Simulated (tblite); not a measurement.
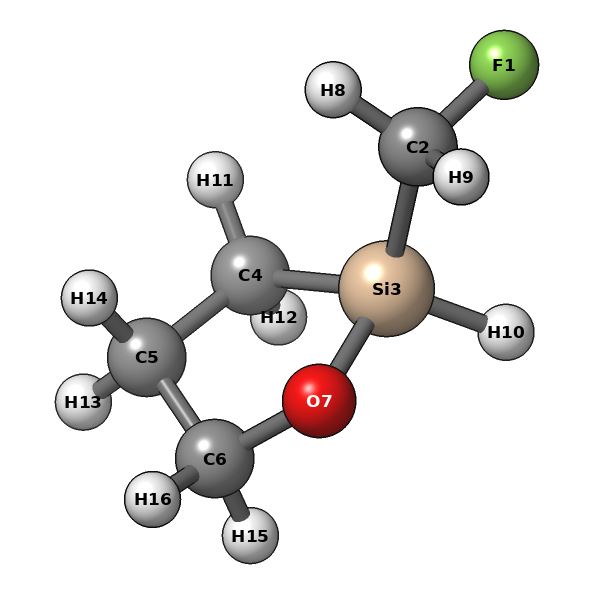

Atoms carry their numbers in the input. The computed structure is the end point of a GFN2-xTB optimisation. A GFN2-xTB frequency run at this geometry shows a minimum.

Question: How are the neighbours of atom 6 arranged?

Answer: C6 has 4 neighbours (C5 at 1.53, O7 at 1.41, H15 at 1.09, H16 at 1.09 Å); the arrangement is tetrahedral.

Question: Describe the coordination of atom 2.

Answer: C2 has 4 neighbours (F1 at 1.38, Si3 at 1.91, H8 at 1.09, H9 at 1.09 Å); the arrangement is tetrahedral.

Question: Describe the coordination of atom 4.

Answer: C4 has 4 neighbours (Si3 at 1.91, C5 at 1.53, H11 at 1.09, H12 at 1.09 Å); the arrangement is tetrahedral.

Question: What is the geometry at O7?

Answer: O7 has 2 neighbours (Si3 at 1.64, C6 at 1.41 Å); the arrangement is bent.

Question: What is the dihedral angle F1–C2–Si3–C4?

Answer: 90° in size, that is about perpendicular.

Cost: the GFN2-xTB harmonic vibrations run behind this (16 atoms in its input) took 0.86 s of wall time on one thread of AMD EPYC 7R43, with a peak memory of 0.18 GiB. The host was shared, so the time is rough.
